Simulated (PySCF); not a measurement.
```xyz
17
charge 0, multiplicity 1
C     2.1644   -0.1816    0.5090
C     1.3486   -0.2733   -0.8032
C    -0.0476   -0.0258   -0.4486
C    -0.6585    1.2613   -0.3028
C    -1.9259    1.3686    0.1332
N    -2.6555    0.3201    0.5109
C    -2.1573   -0.9125    0.3701
C    -0.8466   -1.1147   -0.1409
H     3.2509   -0.2847    0.4862
H     2.1066    0.8406    0.9413
H     1.7734   -0.8631    1.2014
H     1.7769    0.4987   -1.4915
H     1.4599   -1.2329   -1.2954
H    -0.0869    2.1645   -0.5495
H    -2.4252    2.3469    0.1437
H    -2.8678   -1.5809    0.7045
H    -0.5920   -2.1286   -0.2534
```

Geometry: a frame of a GFN2-xTB molecular-dynamics simulation, not a minimum.

Work out the structure from the coordinates.

The molecule is C7H9N. As SMILES it reads `CCc1ccncc1`. Independent rings (smallest set): 1 of 6 members, 1 of them aromatic. Coordination: 2 C tetrahedral; 5 C trigonal planar; 1 N bent.

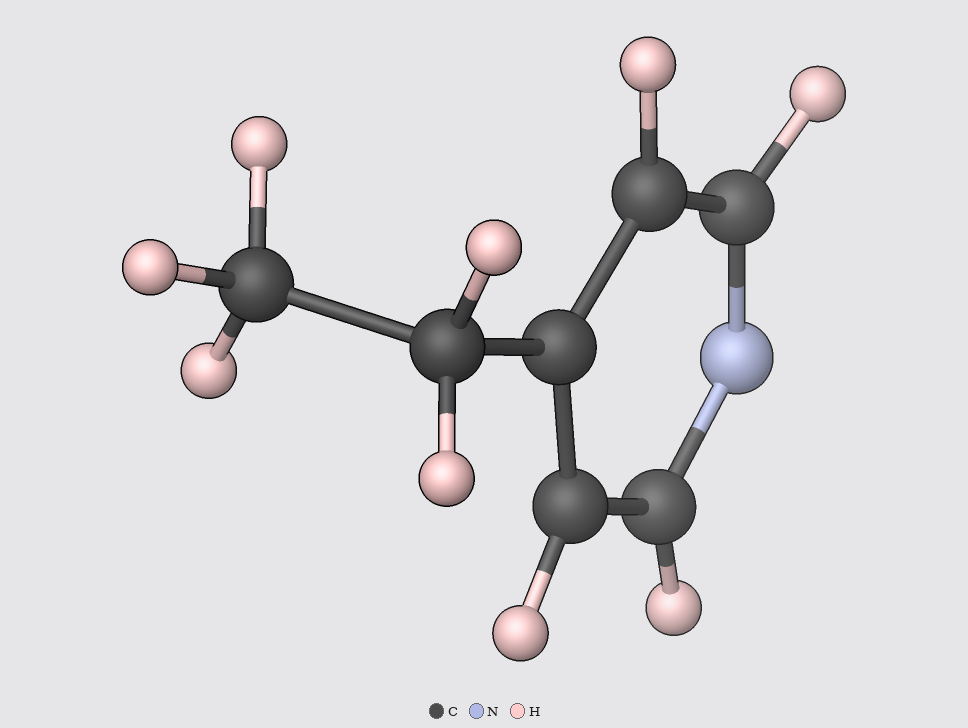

Time and hardware: the PBE0/pcSseg-1 NMR shielding run behind this (17 atoms in its input) needed 29 s on one thread (processor not recorded).
